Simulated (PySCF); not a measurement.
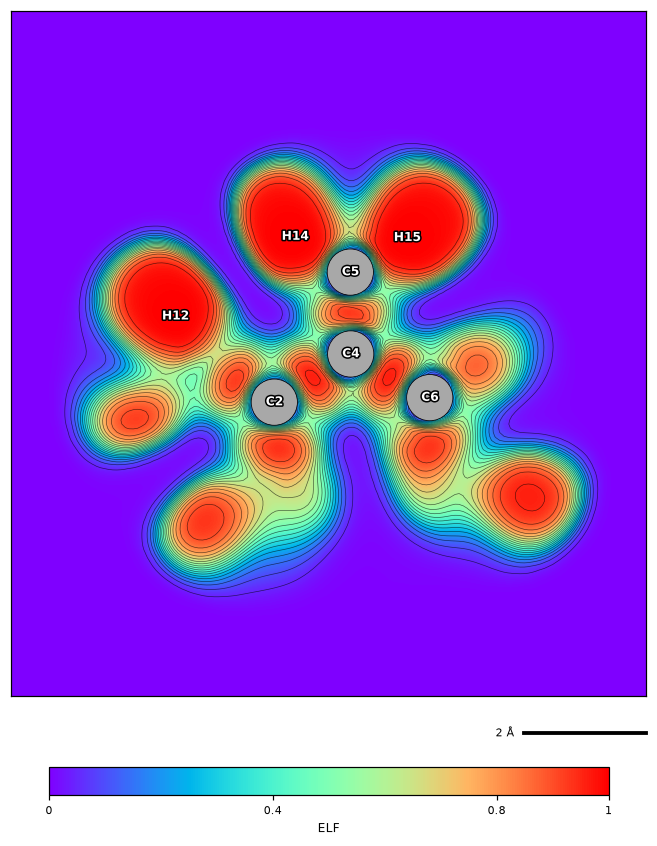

C8H12 (SMILES C=C(C)C(=C)/C=C\C). ELF on the plane of atoms C4, C5 and H15. Grey discs cover the atomic cores.

Geometry: GFN2-xTB.

Level of theory: PBE0/def2-SVPD, SCF density, gas phase (PySCF).

```xyz
20

C    -1.0020    0.5160   -1.5693
C    -0.9745   -0.2641   -0.4927
C    -1.5232   -1.6615   -0.5276
C    -0.4560    0.2322    0.7942
C    -0.9412   -0.1930    1.9627
C     0.5945    1.2639    0.7852
C     1.7203    1.2389    0.0809
C     2.1722    0.1535   -0.8373
H    -0.6372    1.5283   -1.5491
H    -1.4044    0.1686   -2.5062
H    -0.8592   -2.3494   -0.0070
H    -2.4965   -1.6992   -0.0393
H    -1.6481   -1.9958   -1.5545
H    -1.7165   -0.9349    2.0360
H    -0.5697    0.2002    2.8944
H     0.4266    2.0891    1.4666
H     2.4135    2.0658    0.1794
H     1.5208   -0.7128   -0.7824
H     2.1882    0.5128   -1.8667
H     3.1871   -0.1480   -0.5788
```

**Interpret the plot.**

- The section cuts through C and H sites.
- C–C (1.33 Å): the ELF peaks at about 0.95 between the atoms; a multiple bond.
- C–H (1.08 Å): the ELF climbs to about 1 towards the hydrogen, as it does in any bond to H: a covalent bond by its length.
- C–C (1.47 Å): the ELF peaks at about 0.95 between the atoms: a shared electron pair.

Time and hardware: the TDDFT PBE0/def2-SVPD run behind this (20 atoms in its input) took 2.9 min (wall time) on one thread (processor not recorded).
